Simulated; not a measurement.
# Geometry relaxation of Zn₄NO₄ (part 1 of 3)

- system: Zn₄NO₄ (slab, 9 atoms in the cell)
- method: DFT PBE+D3(BJ), scalar-relativistic, plane waves, PAW, PAW set soft_1, spin-polarised

The input holds or restrains some coordinates. Forces given for the steps count only the free coordinates. Figures and captions count atoms from 1; the log counts them from 0 in places.

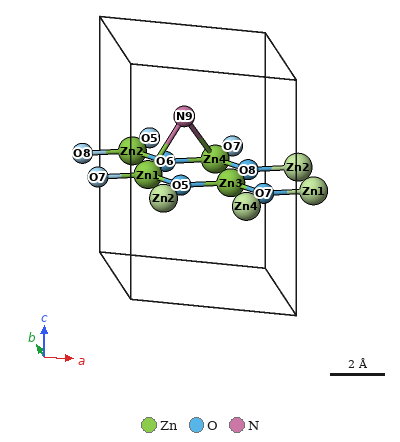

Figure 1. The structure as given in the input (ball-and-stick view of the cell of the calculation, with the vacuum cut short, seen slightly off an axis; neighbours outside the cell are drawn fainter; atoms are numbered from 1 in the order of the input). An atom can appear more than once, as a periodic image.

The input:
```yaml
crystal:
  lattice:
    - [6.5437015299, 0.0, 0.0]
    - [-3.271850765, 5.6670117597, 0.0]
    - [0.0, 0.0, 15.5]
  atoms:
    - { symbol: Zn, position: [0.1666666667, 0.3333333333, 0.2580645161] }
    - { symbol: Zn, position: [0.1666666667, 0.8333333333, 0.2580645161] }
    - { symbol: Zn, position: [0.6666666667, 0.3333333333, 0.2580645161] }
    - { symbol: Zn, position: [0.6666666667, 0.8333333333, 0.2580645161] }
    - { symbol: O, position: [0.3333333333, 0.1666666667, 0.2580645161] }
    - { symbol: O, position: [0.3333333333, 0.6666666667, 0.2580645161] }
    - { symbol: O, position: [0.8333333333, 0.1666666667, 0.2580645161] }
    - { symbol: O, position: [0.8333333333, 0.6666666667, 0.2580645161] }
    - { symbol: "N", position: [0.4166666667, 0.5, 0.3935483871], spin: 3.0 }
basis:
  ecutwfc: 420
kpoints:
  mp_grid: { grid: [6, 6, 1] }
hamiltonian:
  xc: pbe
  pseudopotentials: { kind: paw, paw: { folder: soft_1 } }
  dispersion: d3bj
scf:
  occupations: { method: gaussian, width: 0.05 }
output:
  forces: true
  eigenvalues: true
  populations: true
magnetization:
  spin_polarized: true
relax:
  adjacent_minimum: "off"
  f_tol: 0.025
  max_steps: 16
  constraints: [{ sites: [0, 1, 2, 3, 4, 5, 6, 7] }, { sites: [8], fix: xy }]
efield:
  axis: 3
  dipole_correction: true
  ramp_width: 0.04
```

Machine: 4 threads of Arm Neoverse V2, 24 GiB of memory available, shared host.

Command:
```bash
dft run input.yaml --threads 4 --pin off --max-ram 12288MiB --backend cpu --events-out ev --progress --plain --runs-dir out
```

Output:
```
Engine: dft, aarch64-unknown-linux-gnu
Pseudopotentials: kind: paw
Pseudopotential: Zn, paw, valence charge 12, recommended cutoff 420 eV (normal), [file]
Pseudopotential: O, paw, valence charge 6, recommended cutoff 420 eV (normal), [file]
Pseudopotential: N, paw, valence charge 5, recommended cutoff 420 eV (normal), [file]
Functional definition: PBE
  parameter kappa = 0.804
  parameter beta = 0.06672455060314922
  exchange = pbe_x(kappa = kappa, mu = beta*pi^2/3)
  correlation = pbe_c(beta = beta)
Crystal: 9 atoms, lattice volume = 574.790 Å³
Basis set: ecut = 420 eV, 11127 PW (Γ), exchange–correlation on 90×90×216 points (8 copies of the dense FFT grid, shifted against one another)
Bands: 49, of which v1, the nominal top of the filled ones, is band 39 counted from 1 (38 counted from 0)
Symmetry: 1 space group operations
k-points: 20 of 36 (time reversal used)
Non-local potential: Zn, projectors of the file, l = 0: 2, l = 1: 2, l = 2: 3, l = 3: 1
Non-local potential: O, projectors of the file, l = 0: 2, l = 1: 2, l = 2: 1
Non-local potential: N, projectors of the file, l = 0: 2, l = 1: 2, l = 2: 1
PAW form: soft (Blöchl's): semilocal exchange-correlation on the pseudo side does not see the compensation charge
PAW one-centre angular grid: Zn, 590 points (default); XC on 64 Gauss nodes
PAW one-centre angular grid: O, 110 points (default); XC on 64 Gauss nodes
PAW one-centre angular grid: N, 110 points (default); XC on 64 Gauss nodes
Initial density: superposition of atomic densities (neutral atoms: chi_scale 0, normalization atom)
Starting moments: Σ|m| = 3 μB on 1 of 9 sites
Initial wavefunctions: pseudopotential atomic-orbital guess
Functional: x = pbe(κ = 0.804, μ = 0.2195149727645171), c = pbe(β = 0.06672455060314922)
SCF iter   1: F=—  HF=-15933.419023 eV  |F-HF|=—  |Δ(HF+E_count)|=         —  Δρ=3.46e-2 (↑3.46e-2 ↓3.36e-2)  dr2=3.05e1  dr2_m=1.88e-2  M=3.000 μB ∫|m|=3.007 μB  β_m=0.30  ethr=3.10e-3  p=-0.000 e·Å  D=-5.66e-6 V/Å  ΔV_dip=0.00 eV  dr2_dipole=1.02e-4  V_vac-E_F(+/−)=6.76/6.76 eV  ⟨swp⟩=8.8  Hψ=9762  notcnv=0  defer=20
efield: sawtooth ramp at fractional position 0.8058 (placed from the atoms, in the widest stretch of the axis that holds none; the zero of the levels goes with the place), width 0.0400; the density the first Hamiltonian is built on has a dipole p = -0.000 e·Å; the dipole correction subtracts the counter field D = -5.66e-6 V/Å, which shifts the + side's vacuum level by +0.00 eV against the − side's; the planar-averaged density in the ramp window peaks in size at 5.6e-6 e/Å³
preconditioner: auto → Resta (q_TF=auto, 1.952 Å⁻¹)  ε∞=2.5  [insulator: Δε(μ)=2.472 eV  Ē_g=11.286 eV  σ=0.050 eV  W_gap=1.00  n_scr=56 (ndim 8)  ℏωp=13.6 eV  f_vac=0.709  D(μ)=0.00/eV (n_scr^D=0)  ε∞_Penn≈2.5  vacuum switching on, ρ_ref=9.2e-3 e/Å³]
spin=Collinear: Resta preconditioning applied to the charge; magnetization (m = ρ↑ − ρ↓) channel mixes plain (no charge-response kernel on spin).
SCF iter   2: F=—  HF=-15925.824495 eV  |F-HF|=—  |Δ(HF+E_count)|=    7.59e0  Δρ=1.03e-2 (↑1.03e-2 ↓9.52e-3)  dr2=2.65e0  dr2_m=2.58e-2  M=3.000 μB ∫|m|=3.026 μB  β_m=0.30  ethr=3.10e-3  p=-0.002 e·Å  D=-7.11e-4 V/Å  ΔV_dip=0.01 eV  dr2_dipole=3.39e-3  V_vac-E_F(+/−)=5.77/5.75 eV  ⟨swp⟩=3.6  Hψ=4201  notcnv=0  defer=235  κ⁻¹=1.0e0(r=1)
SCF iter   3: F=—  HF=-15925.266834 eV  |F-HF|=—  |Δ(HF+E_count)|=   5.58e-1  Δρ=7.94e-3 (↑7.03e-3 ↓7.94e-3)  dr2=6.25e-1  dr2_m=2.25e-2  M=3.000 μB ∫|m|=3.032 μB  β_m=0.30  ethr=3.10e-3  p=-0.036 e·Å  D=-1.15e-2 V/Å  ΔV_dip=0.18 eV  dr2_dipole=2.90e-3  V_vac-E_F(+/−)=5.34/5.16 eV  ⟨swp⟩=2.3  Hψ=3084  notcnv=0  defer=228  κ⁻¹=8.1e-3(r=2)
SCF iter   4: F=—  HF=-15925.155128 eV  |F-HF|=—  |Δ(HF+E_count)|=   1.12e-1  Δρ=2.88e-3 (↑2.88e-3 ↓1.45e-3)  dr2=9.92e-2  dr2_m=1.25e-2  M=3.000 μB ∫|m|=3.034 μB  β_m=0.30  ethr=8.12e-4  p=-0.104 e·Å  D=-3.26e-2 V/Å  ΔV_dip=0.51 eV  dr2_dipole=6.10e-4  V_vac-E_F(+/−)=5.22/4.72 eV  ⟨swp⟩=2.5  Hψ=3340  notcnv=0  defer=228  κ⁻¹=9.5e-4(r=3)
SCF iter   5: F=—  HF=-15925.149397 eV  |F-HF|=—  |Δ(HF+E_count)|=   5.73e-3  Δρ=1.76e-3 (↑1.76e-3 ↓1.27e-3)  dr2=1.37e-2  dr2_m=9.06e-3  M=3.000 μB ∫|m|=3.041 μB  β_m=0.30  ethr=1.29e-4  p=-0.104 e·Å  D=-3.27e-2 V/Å  ΔV_dip=0.51 eV  dr2_dipole=7.63e-5  V_vac-E_F(+/−)=5.14/4.63 eV  ⟨swp⟩=2.3  Hψ=2690  notcnv=0  defer=224  κ⁻¹=4.4e-4(r=4)
SCF iter   6: F=—  HF=-15925.156171 eV  |F-HF|=—  |Δ(HF+E_count)|=   6.77e-3  Δρ=1.30e-3 (↑1.30e-3 ↓9.18e-4)  dr2=4.25e-3  dr2_m=5.41e-3  M=3.000 μB ∫|m|=3.045 μB  β_m=0.30  ethr=1.78e-5  p=-0.104 e·Å  D=-3.29e-2 V/Å  ΔV_dip=0.51 eV  dr2_dipole=2.44e-7  V_vac-E_F(+/−)=5.13/4.62 eV  ⟨swp⟩=2.3  Hψ=2666  notcnv=0  defer=224  κ⁻¹=2.6e-5(r=5)
SCF iter   7: F=—  HF=-15925.159730 eV  |F-HF|=—  |Δ(HF+E_count)|=   3.56e-3  Δρ=8.56e-4 (↑8.25e-4 ↓8.56e-4)  dr2=6.86e-4  dr2_m=3.48e-3  M=3.000 μB ∫|m|=3.049 μB  β_m=1.20  ethr=5.52e-6  p=-0.108 e·Å  D=-3.40e-2 V/Å  ΔV_dip=0.53 eV  dr2_dipole=2.42e-5  V_vac-E_F(+/−)=5.11/4.58 eV  ⟨swp⟩=2.0  Hψ=2623  notcnv=0  defer=224
Mixer restart at iter 7: flushing history
spin-set hold released at iteration 7 (site moments contracting): the magnetisation degrees of freedom join the quasi-Newton model from the next iteration; the mixer history was flushed
SCF iter   8: F=—  HF=-15925.162759 eV  |F-HF|=—  |Δ(HF+E_count)|=   3.03e-3  Δρ=2.38e-4 (↑1.80e-4 ↓2.38e-4)  dr2=8.81e-4  dr2_m=4.81e-5  M=3.000 μB ∫|m|=3.061 μB  β_m=0.34  ethr=8.91e-7  p=-0.110 e·Å  D=-3.46e-2 V/Å  ΔV_dip=0.54 eV  dr2_dipole=8.34e-5  V_vac-E_F(+/−)=5.12/4.58 eV  ⟨swp⟩=2.0  Hψ=3369  notcnv=0  defer=224
density mixer auto → msr1: gapped (density of states about μ 0.14 of a free-electron gas's, 56 screened modes)
SCF iter   9: F=—  HF=-15925.162863 eV  |F-HF|=—  |Δ(HF+E_count)|=   1.04e-4  Δρ=1.64e-4 (↑1.64e-4 ↓1.62e-4)  dr2=2.26e-4  dr2_m=5.68e-5  M=3.000 μB ∫|m|=3.064 μB  β_m=0.54  ethr=8.91e-7  p=-0.115 e·Å  D=-3.64e-2 V/Å  ΔV_dip=0.56 eV  dr2_dipole=1.14e-5  V_vac-E_F(+/−)=5.13/4.57 eV  ⟨swp⟩=2.0  Hψ=2660  notcnv=0  defer=224
SCF iter  10: F=—  HF=-15925.163204 eV  |F-HF|=—  |Δ(HF+E_count)|=   3.41e-4  Δρ=1.27e-4 (↑1.03e-4 ↓1.27e-4)  dr2=2.93e-4  dr2_m=6.23e-6  M=3.000 μB ∫|m|=3.065 μB  β_m=0.51  ethr=2.93e-7  p=-0.118 e·Å  D=-3.72e-2 V/Å  ΔV_dip=0.58 eV  dr2_dipole=5.32e-6  V_vac-E_F(+/−)=5.13/4.56 eV  ⟨swp⟩=2.0  Hψ=3303  notcnv=0  defer=224
SCF iter  11: F=-15925.163201 eV  HF=-15925.163202 eV  |F-HF|=5.32e-7  |Δ(HF+E_count)|=   1.64e-6  Δρ=3.17e-5 (↑3.17e-5 ↓2.53e-5)  dr2=9.34e-6  dr2_m=1.81e-6  M=3.000 μB ∫|m|=3.066 μB  ethr=2.03e-8  p=-0.120 e·Å  D=-3.77e-2 V/Å  ΔV_dip=0.58 eV  dr2_dipole=9.87e-10  V_vac-E_F(+/−)=5.14/4.55 eV  ⟨swp⟩=13.3  Hψ=12422  notcnv=0
SCF 1 converged in 11 iterations: F = -15925.163201 eV  dr2 = 9.34e-6
  greatest PAW one-centre occupation: 0.989 electrons in one spin orbital (limit 2), on the Zn atom at site 0 (counted from 0), in its partial waves of l = 2
relax step   1: F+E_penalty+E_count = -15925.16320143 eV  Δ(F+E_penalty+E_count) = +0.000e0 eV  max|allowed force component| = 1.909e-1 eV/Å  Δτ_max = 0.0000 Å  (11 SCF iters, dr2 threshold 1.56e-5 eV, accepted)
Initial density: handed on by an earlier stage of this run
Starting moments: Σ|m| = 3 μB on 1 of 9 sites; this step starts from the density that it was given
Initial wavefunctions: those handed on with the density
iter 1 solved again at ethr=7.39e-6 eV; its pass at ethr=3.10e-3 eV (dr2=5.69e-3 eV) is discarded
SCF iter   1: F=—  HF=-15925.172884 eV  |F-HF|=—  |Δ(HF+E_count)|=         —  Δρ=1.02e-3 (↑7.75e-4 ↓1.02e-3)  dr2=5.20e-3  dr2_m=3.30e-3  M=3.000 μB ∫|m|=3.067 μB  β_m=1.20  ethr=7.39e-6  p=-0.120 e·Å  D=-3.77e-2 V/Å  ΔV_dip=0.58 eV  dr2_dipole=2.15e-4  V_vac-E_F(+/−)=5.12/4.54 eV  ⟨swp⟩=2.0  Hψ=6106  notcnv=0  defer=222
efield: sawtooth ramp at fractional position 0.8058 (handed on by an earlier solve), width 0.0400; the density the first Hamiltonian is built on has a dipole p = -0.120 e·Å; the dipole correction subtracts the counter field D = -3.77e-2 V/Å, which shifts the + side's vacuum level by +0.58 eV against the − side's; the planar-averaged density in the ramp window peaks in size at 5.6e-6 e/Å³
preconditioner: auto → Resta (q_TF=auto, 1.952 Å⁻¹)  ε∞=2.7  [insulator: Δε(μ)=1.205 eV  Ē_g=10.568 eV  σ=0.050 eV  W_gap=1.00  n_scr=56 (ndim 8)  ℏωp=13.6 eV  f_vac=0.731  D(μ)=0.00/eV (n_scr^D=0)  ε∞_Penn≈2.7  vacuum switching on, ρ_ref=8.1e-3 e/Å³]
spin=Collinear: Resta preconditioning applied to the charge; magnetization (m = ρ↑ − ρ↓) channel mixes plain (no charge-response kernel on spin).
SCF iter   2: F=—  HF=-15925.176342 eV  |F-HF|=—  |Δ(HF+E_count)|=   3.46e-3  Δρ=3.09e-4 (↑2.48e-4 ↓3.09e-4)  dr2=1.46e-3  dr2_m=6.45e-5  M=3.000 μB ∫|m|=3.062 μB  β_m=1.20  ethr=6.76e-6  p=-0.114 e·Å  D=-3.60e-2 V/Å  ΔV_dip=0.56 eV  dr2_dipole=4.93e-5  V_vac-E_F(+/−)=5.11/4.55 eV  ⟨swp⟩=2.4  Hψ=3546  notcnv=0  defer=222  κ⁻¹=1.0e0(r=1)
density mixer auto → broyden: gapped, where msr1 would fit the directions that read negative (density of states about μ 0.14 of a free-electron gas's, 56 screened modes)
SCF iter   3: F=—  HF=-15925.176329 eV  |F-HF|=—  |Δ(HF+E_count)|=   1.29e-5  Δρ=1.79e-4 (↑1.79e-4 ↓1.62e-4)  dr2=3.99e-4  dr2_m=8.27e-6  M=3.000 μB ∫|m|=3.061 μB  β_m=1.20  ethr=1.90e-6  p=-0.111 e·Å  D=-3.51e-2 V/Å  ΔV_dip=0.54 eV  dr2_dipole=2.43e-6  V_vac-E_F(+/−)=5.11/4.56 eV  ⟨swp⟩=2.0  Hψ=2494  notcnv=0  defer=222  κ⁻¹=1.1e-1(r=2)
SCF iter   4: F=—  HF=-15925.176339 eV  |F-HF|=—  |Δ(HF+E_count)|=   1.03e-5  Δρ=9.85e-5 (↑8.83e-5 ↓9.85e-5)  dr2=1.05e-4  dr2_m=1.28e-6  M=3.000 μB ∫|m|=3.061 μB  β_m=1.20  ethr=5.18e-7  p=-0.110 e·Å  D=-3.48e-2 V/Å  ΔV_dip=0.54 eV  dr2_dipole=2.18e-8  V_vac-E_F(+/−)=5.11/4.57 eV  ⟨swp⟩=2.0  Hψ=2530  notcnv=0  defer=222  κ⁻¹=1.6e-2(r=3)
SCF iter   5: F=—  HF=-15925.176370 eV  |F-HF|=—  |Δ(HF+E_count)|=   3.07e-5  Δρ=4.30e-5 (↑4.10e-5 ↓4.30e-5)  dr2=1.97e-5  dr2_m=2.03e-7  M=3.000 μB ∫|m|=3.061 μB  β_m=1.20  ethr=1.37e-7  p=-0.110 e·Å  D=-3.47e-2 V/Å  ΔV_dip=0.54 eV  dr2_dipole=1.37e-8  V_vac-E_F(+/−)=5.11/4.57 eV  ⟨swp⟩=2.0  Hψ=2430  notcnv=0  defer=222  κ⁻¹=2.4e-3(r=4)
SCF iter   6: F=—  HF=-15925.176379 eV  |F-HF|=—  |Δ(HF+E_count)|=   9.53e-6  Δρ=1.82e-5 (↑1.77e-5 ↓1.82e-5)  dr2=3.44e-6  dr2_m=1.76e-8  M=3.000 μB ∫|m|=3.061 μB  β_m=1.20  ethr=2.56e-8  p=-0.110 e·Å  D=-3.46e-2 V/Å  ΔV_dip=0.54 eV  dr2_dipole=2.99e-10  V_vac-E_F(+/−)=5.10/4.57 eV  ⟨swp⟩=2.0  Hψ=2464  notcnv=0  defer=222  κ⁻¹=3.1e-4(r=5)
SCF iter   7: F=-15925.176381 eV  HF=-15925.176380 eV  |F-HF|=3.73e-7  |Δ(HF+E_count)|=   1.18e-6  Δρ=7.18e-6 (↑7.18e-6 ↓6.08e-6)  dr2=5.63e-7  dr2_m=7.21e-9  M=3.000 μB ∫|m|=3.061 μB  ethr=2.96e-9  p=-0.110 e·Å  D=-3.46e-2 V/Å  ΔV_dip=0.54 eV  dr2_dipole=4.32e-9  V_vac-E_F(+/−)=5.10/4.57 eV  ⟨swp⟩=12.7  Hψ=8287  notcnv=0
SCF 2 converged in 7 iterations: F = -15925.176381 eV  dr2 = 5.63e-7
relax step   2: F+E_penalty+E_count = -15925.17638084 eV  Δ(F+E_penalty+E_count) = -1.318e-2 eV  max|allowed force component| = 9.332e-2 eV/Å  Δτ_max = 0.0947 Å  (7 SCF iters, dr2 threshold 2.28e-6 eV, accepted)
SCF iter   1: F=—  HF=-15925.177909 eV  |F-HF|=—  |Δ(HF+E_count)|=         —  Δρ=1.02e-3 (↑8.40e-4 ↓1.02e-3)  dr2=5.06e-3  dr2_m=3.64e-3  M=3.000 μB ∫|m|=3.062 μB  β_m=1.20  ethr=7.96e-5  p=-0.110 e·Å  D=-3.46e-2 V/Å  ΔV_dip=0.54 eV  dr2_dipole=2.28e-4  V_vac-E_F(+/−)=5.09/4.55 eV  ⟨swp⟩=3.7  Hψ=4532  notcnv=0  defer=223
efield: sawtooth ramp at fractional position 0.8058 (handed on by an earlier solve), width 0.0400; the density the first Hamiltonian is built on has a dipole p = -0.110 e·Å; the dipole correction subtracts the counter field D = -3.46e-2 V/Å, which shifts the + side's vacuum level by +0.54 eV against the − side's; the planar-averaged density in the ramp window peaks in size at 5.9e-6 e/Å³
preconditioner: auto → Resta (q_TF=auto, 1.952 Å⁻¹)  ε∞=2.7  [insulator: Δε(μ)=1.175 eV  Ē_g=10.543 eV  σ=0.050 eV  W_gap=1.00  n_scr=56 (ndim 8)  ℏωp=13.6 eV  f_vac=0.729  D(μ)=0.00/eV (n_scr^D=0)  ε∞_Penn≈2.7  vacuum switching on, ρ_ref=8.1e-3 e/Å³]
spin=Collinear: Resta preconditioning applied to the charge; magnetization (m = ρ↑ − ρ↓) channel mixes plain (no charge-response kernel on spin).
SCF iter   2: F=—  HF=-15925.181904 eV  |F-HF|=—  |Δ(HF+E_count)|=   3.99e-3  Δρ=3.11e-4 (↑2.40e-4 ↓3.11e-4)  dr2=1.36e-3  dr2_m=7.86e-5  M=3.000 μB ∫|m|=3.056 μB  β_m=1.20  ethr=6.57e-6  p=-0.104 e·Å  D=-3.28e-2 V/Å  ΔV_dip=0.51 eV  dr2_dipole=4.76e-5  V_vac-E_F(+/−)=5.07/4.57 eV  ⟨swp⟩=2.0  Hψ=3864  notcnv=0  defer=222  κ⁻¹=1.0e0(r=1)
density mixer auto → broyden: gapped, where msr1 would fit the directions that read negative (density of states about μ 0.15 of a free-electron gas's, 56 screened modes)
SCF iter   3: F=—  HF=-15925.181964 eV  |F-HF|=—  |Δ(HF+E_count)|=   6.01e-5  Δρ=1.77e-4 (↑1.77e-4 ↓1.58e-4)  dr2=4.26e-4  dr2_m=6.78e-6  M=3.000 μB ∫|m|=3.056 μB  β_m=1.20  ethr=1.77e-6  p=-0.101 e·Å  D=-3.19e-2 V/Å  ΔV_dip=0.49 eV  dr2_dipole=4.60e-6  V_vac-E_F(+/−)=5.07/4.58 eV  ⟨swp⟩=2.0  Hψ=2384  notcnv=0  defer=222  κ⁻¹=8.0e-2(r=2)
SCF iter   4: F=—  HF=-15925.181970 eV  |F-HF|=—  |Δ(HF+E_count)|=   5.33e-6  Δρ=9.32e-5 (↑8.15e-5 ↓9.32e-5)  dr2=9.69e-5  dr2_m=1.34e-6  M=3.000 μB ∫|m|=3.056 μB  β_m=1.20  ethr=5.53e-7  p=-0.100 e·Å  D=-3.14e-2 V/Å  ΔV_dip=0.49 eV  dr2_dipole=1.07e-7  V_vac-E_F(+/−)=5.07/4.58 eV  ⟨swp⟩=2.0  Hψ=2617  notcnv=0  defer=222  κ⁻¹=1.3e-2(r=3)
SCF iter   5: F=—  HF=-15925.181990 eV  |F-HF|=—  |Δ(HF+E_count)|=   2.05e-5  Δρ=4.10e-5 (↑3.87e-5 ↓4.10e-5)  dr2=1.81e-5  dr2_m=1.80e-7  M=3.000 μB ∫|m|=3.055 μB  β_m=1.20  ethr=1.26e-7  p=-0.099 e·Å  D=-3.12e-2 V/Å  ΔV_dip=0.48 eV  dr2_dipole=2.25e-8  V_vac-E_F(+/−)=5.07/4.58 eV  ⟨swp⟩=2.0  Hψ=2421  notcnv=0  defer=222  κ⁻¹=1.9e-3(r=4)
SCF iter   6: F=—  HF=-15925.181999 eV  |F-HF|=—  |Δ(HF+E_count)|=   8.74e-6  Δρ=1.73e-5 (↑1.73e-5 ↓1.69e-5)  dr2=3.22e-6  dr2_m=1.59e-8  M=3.000 μB ∫|m|=3.055 μB  β_m=1.20  ethr=2.36e-8  p=-0.099 e·Å  D=-3.11e-2 V/Å  ΔV_dip=0.48 eV  dr2_dipole=4.65e-9  V_vac-E_F(+/−)=5.07/4.58 eV  ⟨swp⟩=2.0  Hψ=2462  notcnv=0  defer=222  κ⁻¹=2.5e-4(r=5)
SCF iter   7: F=—  HF=-15925.182000 eV  |F-HF|=—  |Δ(HF+E_count)|=   1.22e-6  Δρ=6.24e-6 (↑6.24e-6 ↓5.46e-6)  dr2=4.46e-7  dr2_m=6.41e-9  M=3.000 μB ∫|m|=3.055 μB  β_m=1.20  ethr=4.19e-9  p=-0.099 e·Å  D=-3.11e-2 V/Å  ΔV_dip=0.48 eV  dr2_dipole=3.77e-9  V_vac-E_F(+/−)=5.07/4.58 eV  ⟨swp⟩=2.0  Hψ=2438  notcnv=0  defer=222  κ⁻¹=7.8e-5(r=6)
SCF iter   8: F=-15925.182000 eV  HF=-15925.182000 eV  |F-HF|=1.26e-7  |Δ(HF+E_count)|=   3.50e-7  Δρ=2.48e-6 (↑2.31e-6 ↓2.48e-6)  dr2=5.09e-8  dr2_m=6.59e-10  M=3.000 μB ∫|m|=3.055 μB  ethr=1.30e-10  p=-0.099 e·Å  D=-3.11e-2 V/Å  ΔV_dip=0.48 eV  dr2_dipole=2.97e-10  V_vac-E_F(+/−)=5.07/4.58 eV  ⟨swp⟩=13.4  Hψ=9052  notcnv=0
SCF 3 converged in 8 iterations: F = -15925.182000 eV  dr2 = 5.09e-8
relax step   3: F+E_penalty+E_count = -15925.18200048 eV  Δ(F+E_penalty+E_count) = -5.620e-3 eV  max|allowed force component| = 2.084e-2 eV/Å  Δτ_max = 0.1028 Å  (8 SCF iters, accepted)
```
